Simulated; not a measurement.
**Br3HOTi: density, localisation and related maps**

The calculation's input:

```
crystal:
  periodic: [false, false, false]
  atoms:
    - {symbol: Br, position_ang: [1.979250, -1.522593, 0.502383]}
    - {symbol: Br, position_ang: [-1.224665, -1.385574, -1.572491]}
    - {symbol: Br, position_ang: [1.054439, 1.631382, -1.443283]}
    - {symbol: O, position_ang: [-0.646230, 0.433578, 1.136274]}
    - {symbol: Ti, position_ang: [0.226558, -0.167717, -0.219448]}
    - {symbol: H, position_ang: [-1.347252, 0.946921, 1.550365]}
basis:
  gaussian: {orbitals: def2-SVPD}
hamiltonian: {xc: {name: PBE0}}
output: {forces: true, orbitals: {seedname: orbitals}}
```

Launched as:

```sh
dft run input.yaml --threads 2 --pin off --max-ram 6090MiB --events-out events.jsonl --progress --plain --runs-dir runs
```

Geometry: PBE0-D4/def2-SVP.

Computed with isolated molecule in a Gaussian basis; Kohn-Sham density functional theory, functional PBE0.

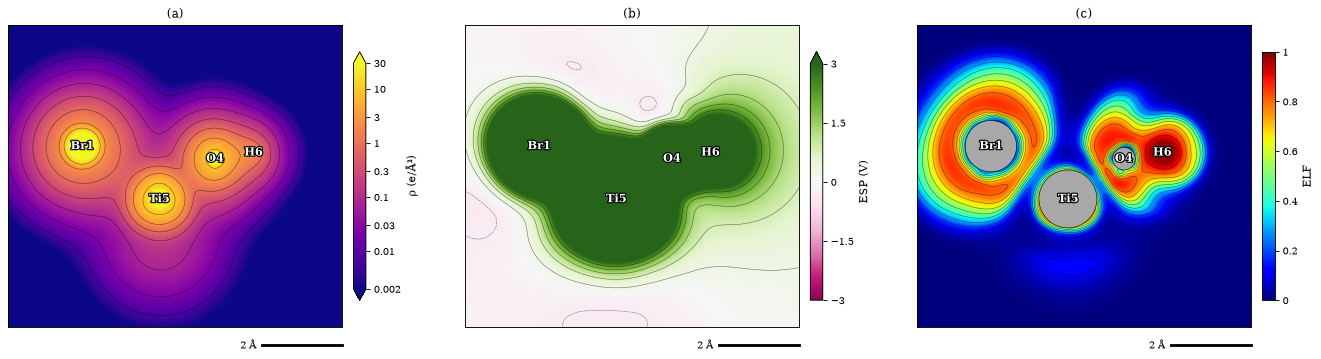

Figure 1. (a) electron density; (b) electrostatic potential; (c) electron localisation function on the plane of atoms Ti5, O4 and H6. Grey discs cover the atomic cores in the ELF map.

What does the map show?

The plane passes through Br, O, Ti and H nuclei. Ti–O (1.72 Å): ρ at the midpoint is about 1.2 e/Å³; the ELF peaks at about 0.80 in the valence shell of O, 0.5 Å from its nucleus, and drops to about 0.25 between the two atoms. Ti–Br (2.33 Å): ρ at the midpoint is about 0.61 e/Å³; the ELF peaks at about 0.75 in the valence shell of Br, 1.0 Å from its nucleus, and is about 0.55 at the midpoint. O–H (0.96 Å): the density is about 3.7 e/Å³ at the midpoint; the ELF climbs to about 1 towards the hydrogen, as it does in any bond to H: an ordinary covalent bond to hydrogen. In this plane, outside the dense part of the molecule, the potential is most negative (−0.3 V) near Br1.

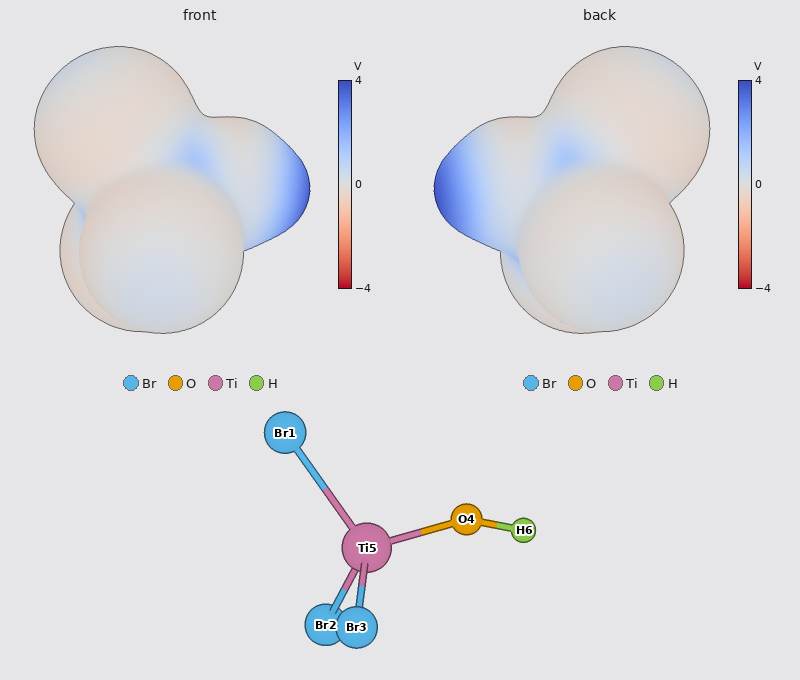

Figure 2. The molecular electrostatic potential painted on the density surface at 0.002 e/bohr³, seen from the front and from behind; red is negative and blue positive. The bare structure is drawn below in the same view.

Describe the electrostatic potential map.

The most negative region (about −0.3 V, or −7 kcal/mol for a unit charge) lies over Br1, Br2, Br3 and O4, the most positive (about +3.5 V, or +81 kcal/mol for a unit charge) over H6. Br1 shows a σ-hole: about +0.3 V at the tip opposite its bond, against about −0.3 V on its flanks. Br2 shows a σ-hole: about +0.3 V, or +7 kcal/mol for a unit charge at the tip opposite its bond, against about −0.2 V on its flanks. Br3 shows a σ-hole: about +0.3 V, or +7 kcal/mol for a unit charge at the tip opposite its bond, against about −0.2 V on its flanks.

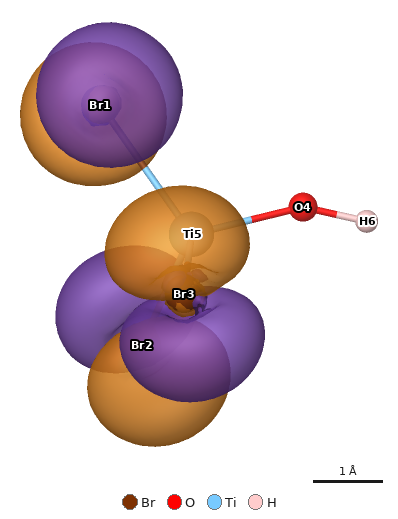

Figure 3. The HOMO at ±0.1 Å⁻³ᐟ² (orange and purple are the two phases), seen at a tilt.

Where does this orbital lie, and at what energy?

It lies mainly on Br1 (about 30 %), Br2 (about 30 %) and Br3 (about 30 %); largely a combination of lone pairs on Br1, Br2 and Br3. Its energy is −8.49 eV.

Cost: a run of the calculation behind this (6 atoms in its input) took 9 s on 2 threads of Intel Xeon Platinum 8488C (Sapphire Rapids). The host was shared with other jobs. The program was a development build.
